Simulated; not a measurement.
```xyz
5

C     0.6892    0.1446    0.0207
B    -0.6486   -0.0653    0.5361
Cl   -1.4867   -1.1305    1.7771
Si   -0.4576    1.2897   -0.8405
H     1.7477   -0.1432    0.0593
```

Geometry: r2SCAN-D4/def2-SVPD.

All numbers below come from an electronic-structure code, isolated molecule in a Gaussian basis; Kohn-Sham density functional theory, functional PBE0.

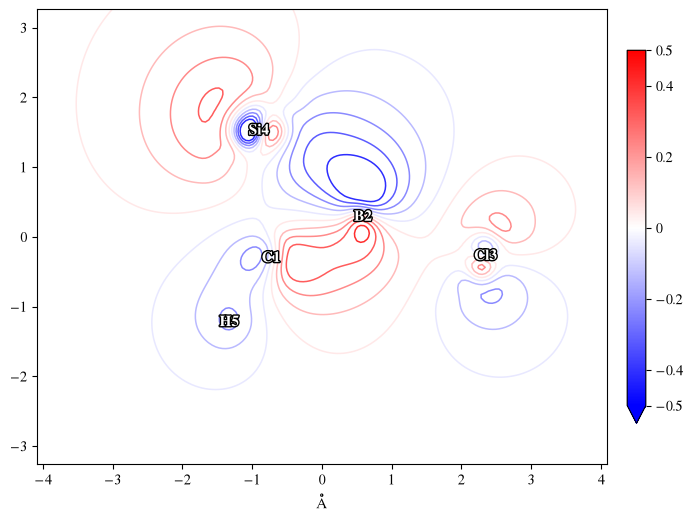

CHBClSi (SMILES Cl[B-]1=[Si]=C1) (charge −1). The HOMO on the molecular plane (values in Å⁻³ᐟ²; the overall sign is arbitrary).

**What is the character of this orbital?**

By Hirshfeld shares it lies mainly on Si4 (about 50 %), B2 (about 25 %), C1 (about 10 %) and Cl3 (about 10 %); it is symmetric in the molecular plane (an in-plane orbital: σ, lone-pair or in-plane π type). Its energy is −0.60 eV.

Run time: the run behind this (5 atoms in its input) took 14 s of wall time on one thread of Intel Xeon at 2.5 GHz (Skylake/Cascade Lake). The host was shared, so the time is rough. The program was a development build.
